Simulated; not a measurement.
## Electronic structure of CH₂AlGaSi in real space

Input

```
crystal:
  periodic: [false, false, false]
  atoms:
    - {symbol: C, position_ang: [0.010949, 1.373508, -0.414051]}
    - {symbol: Al, position_ang: [-0.766950, -1.579163, 0.699195]}
    - {symbol: Ga, position_ang: [-1.745434, 0.658154, 0.022305]}
    - {symbol: Si, position_ang: [1.043004, -0.010600, -0.040916]}
    - {symbol: H, position_ang: [-0.929503, -3.074139, 1.238630]}
    - {symbol: H, position_ang: [0.280074, 2.366371, -0.788972]}
basis:
  gaussian:
    orbitals: def2-TZVPD
output:
  forces: true
  orbitals: {seedname: orbitals}
hamiltonian:
  xc: pbe0
```

Launched as:

```sh
dft run input.yaml --threads 2 --pin off --max-ram 4350MiB --events-out events.jsonl --progress --plain --runs-dir runs
```

Geometry: PBE0-D3(BJ)/def2-SVP.

These are results of isolated molecule in a Gaussian basis; Kohn-Sham density functional theory, functional PBE0, not measurements.

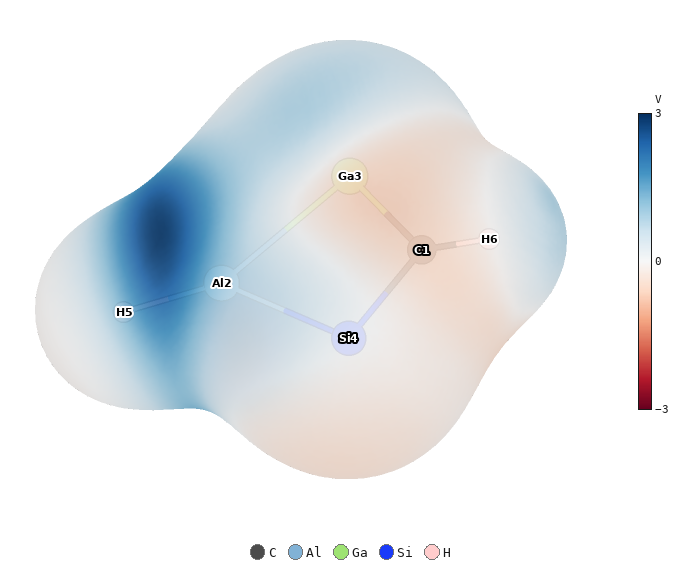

Figure 1. The electrostatic potential painted on the density surface at 0.002 e/bohr³, seen at a tilt; the colour scale runs from red (negative) to blue (positive).

### Where is the surface potential most negative and most positive?

The most negative region (about −0.7 V, or −16 kcal/mol for a unit charge) lies over C1 and Si4, the most positive (about +2.9 V, or +67 kcal/mol for a unit charge) over Al2.

### How polar is the molecule by this calculation?

Its dipole moment is 1.38 D.

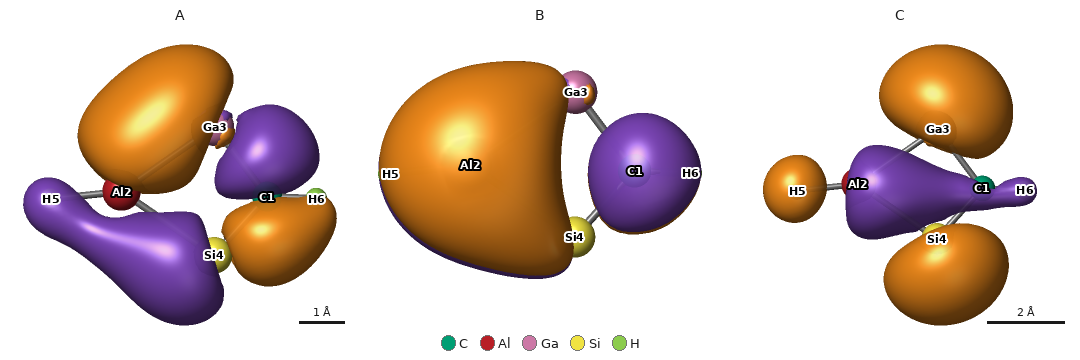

Figure 2. Three frontier orbitals at ±0.06 Å⁻³ᐟ² (orange and purple are the two phases), in no order.

### Order the three orbitals by energy and name them.

A is the HOMO−1 (−6.71 eV). Its weight (Hirshfeld) is mainly on Ga3 (about 30 %), C1 (about 25 %), Al2 (about 20 %) and Si4 (about 15 %); it is symmetric in the molecular plane (an in-plane orbital: σ, lone-pair or in-plane π type). C is the HOMO (−5.91 eV). By Hirshfeld shares it lies mainly on Si4 (about 40 %), Ga3 (about 35 %) and Al2 (about 15 %); it is symmetric in the molecular plane (an in-plane orbital: σ, lone-pair or in-plane π type). B is the LUMO (−2.61 eV). By Hirshfeld shares it lies mainly on Al2 (about 55 %), C1 (about 15 %), Si4 (about 10 %) and Ga3 (about 10 %); it changes sign across the molecular plane (π type); π-antibonding (a node) across C1–Ga3 and C1–Si4.

### What is the HOMO–LUMO gap?

3.30 eV between the orbital energies.

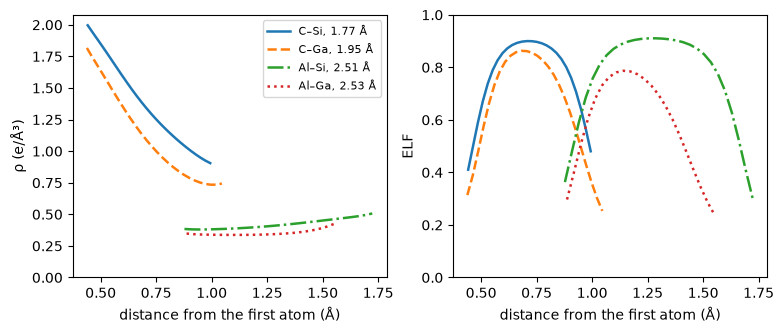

Figure 3. Total electron density and ELF along straight lines between neighbouring atoms. The curves leave out the atomic cores.

### What can be read from the curves?

C–Si (1.77 Å): ρ at the midpoint is about 1 e/Å³; the ELF peaks at about 0.90 between the atoms; a covalent bond.
C–Ga (1.95 Å): ρ at the midpoint is about 0.74 e/Å³; the ELF peaks at about 0.85 in the valence shell of C, 0.7 Å from its nucleus, and is about 0.45 at the midpoint.
Al–Si (2.51 Å): ρ at the midpoint is about 0.41 e/Å³; the ELF peaks at about 0.90 between the atoms; a covalent bond.
Al–Ga (2.53 Å): ρ is about 0.34 e/Å³ halfway; the ELF peaks at about 0.80 between the atoms (a shared electron pair).

Timing: the run behind this (6 atoms in its input) took 8.1 s (wall time) on 2 threads of Arm Neoverse V1. The host was shared, and the program was a development build.
